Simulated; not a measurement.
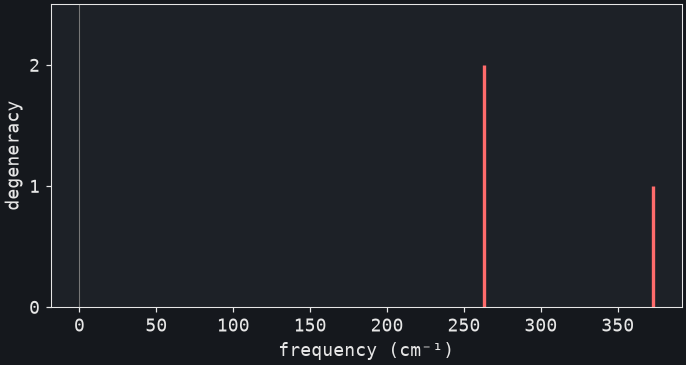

Plotted: zone-centre optical phonon frequencies (the three acoustic modes are left out) for P, space group R-3m (No. 166).

Structure:
```
CELL_PARAMETERS angstrom
1.73769 1.00326 3.07404
-1.73769 1.00326 3.07404
0.00000 -2.00652 3.07404
ATOMIC_POSITIONS crystal
P 0.77047 0.77047 0.77047
P 0.22953 0.22953 0.22953
```

Calculation: harmonic phonon frequencies at the zone centre with atoms at rest in the given cell, without the long-range term of polar modes, the three translations left out, imaginary frequencies are negative; plane waves with PAW datasets, Γ-centred k mesh. Level: PBE, no spin polarisation.

- wave cutoff: 420 eV
- k mesh: 18×18×18
- occupations: Fermi–Dirac
- smearing width: 0.15 eV
- pressure: 0 GPa
- phonon method: linear response

What do the frequencies say about stability?

Answer. No frequency is imaginary, so the structure is stable to these displacements (zone-boundary modes weren't tested here).

What is the highest frequency?

Answer. The highest mode lies at 372.9 cm⁻¹.

List the optical modes with their degeneracies.

Answer. 263.3 (×2), 372.9 cm⁻¹.

Limits of the calculation: metal sensitive to the k mesh.

Cost: the PBE phonon run behind this took 3.6 min on one thread of Arm Neoverse N1, with a peak memory of 1.5 GiB. The command was `dft run input.yaml --threads 1 --pin off --max-ram 2560MiB --backend cpu --events-out ev --progress --plain --runs-dir out`. The host was shared, and the program was a development build.
